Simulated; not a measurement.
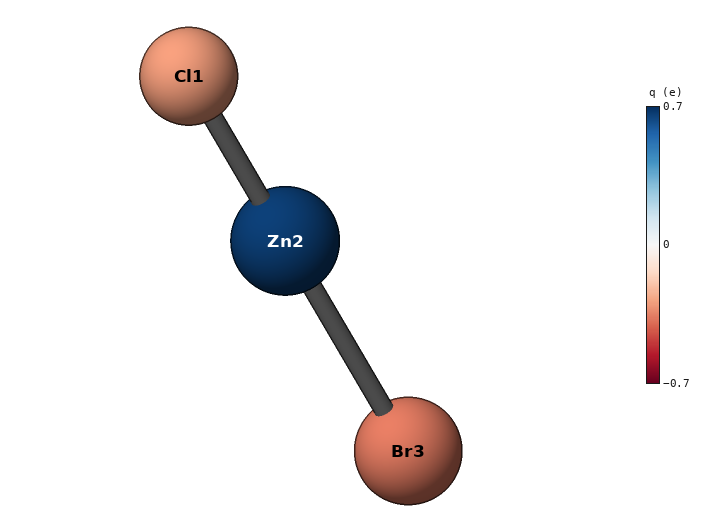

Atoms are coloured by their Mulliken charges. Geometry: relaxed with PBE0-D4/def2-TZVP with one coordinate held away from its value at the minimum. Properties computed with RKS PBE0-D4/def2-TZVP.

Give the Mulliken charges atom by atom.

```
atom  value (e)
 Cl1      −0.30
 Zn2       0.66
 Br3      −0.36
```

Mulliken values depend strongly on the basis set and can even reverse the polarity of a bond.

Timing: the run behind this (3 atoms in its input) needed 7.5 s of wall time on 4 threads (processor not recorded). The program was a development build.
